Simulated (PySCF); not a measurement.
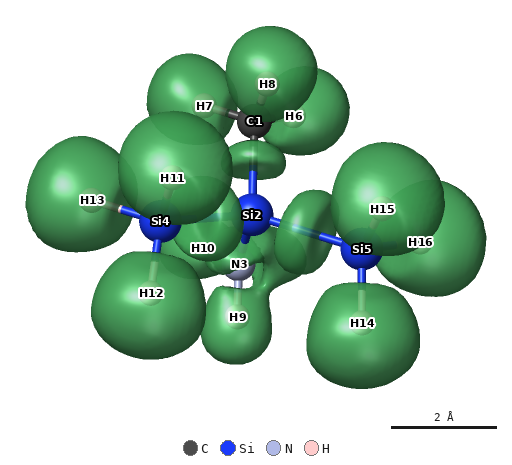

The picture shows: CH₁₁NSi₃ (SMILES C[Si](N)([SiH3])[SiH3]). Isosurface of the ELF at 0.8 (green), seen at an oblique angle. Only the valence region is drawn (cores and ρ < 0.01 e/Å³ removed).

Geometry: GFN2-xTB.

The calculation used PBE0/def2-SVPD, SCF density, gas phase in PySCF 2.14.0.

```yaml
atoms:
  - { symbol: C, position_ang: [0.5763, 1.4400, -1.1529] }
  - { symbol: Si, position_ang: [0.0374, 0.1369, 0.1384] }
  - { symbol: N, position_ang: [0.2866, 0.9786, 1.6424] }
  - { symbol: Si, position_ang: [1.3959, -1.7478, -0.1406] }
  - { symbol: Si, position_ang: [-2.2569, -0.2307, 0.0432] }
  - { symbol: H, position_ang: [0.0331, 2.3719, -1.0273] }
  - { symbol: H, position_ang: [1.6365, 1.6677, -1.0773] }
  - { symbol: H, position_ang: [0.3925, 1.0852, -2.1629] }
  - { symbol: H, position_ang: [0.0348, 0.5290, 2.5077] }
  - { symbol: H, position_ang: [1.1341, 1.5072, 1.7763] }
  - { symbol: H, position_ang: [1.1922, -2.4136, -1.4310] }
  - { symbol: H, position_ang: [1.1327, -2.7637, 0.8876] }
  - { symbol: H, position_ang: [2.8390, -1.4814, -0.0557] }
  - { symbol: H, position_ang: [-2.6963, -1.1399, 1.1093] }
  - { symbol: H, position_ang: [-2.6281, -0.8817, -1.2187] }
  - { symbol: H, position_ang: [-3.1174, 0.9514, 0.1501] }
```

> Where are the electrons localised?

At this value the surface marks out one region between bonded C–Si atoms (shared pairs), two regions between bonded Si–Si atoms (shared pairs), nine regions around hydrogen nuclei and one joined region spread over several atoms (H, N), in which their bonds and any lone pairs are merged.

Values along some short contacts:
Si–N (1.74 Å): the ELF peaks at about 0.90 between the atoms; a polar covalent bond. C–Si (1.91 Å): the ELF peaks at about 0.95 between the atoms: localised, covalent bonding.

The TDDFT PBE0/def2-SVPD run behind this (16 atoms in its input) needed 33 s of wall time on one thread of Arm Neoverse V1, with a peak memory of 0.82 GiB. The host was shared with other jobs, which can slow a run.
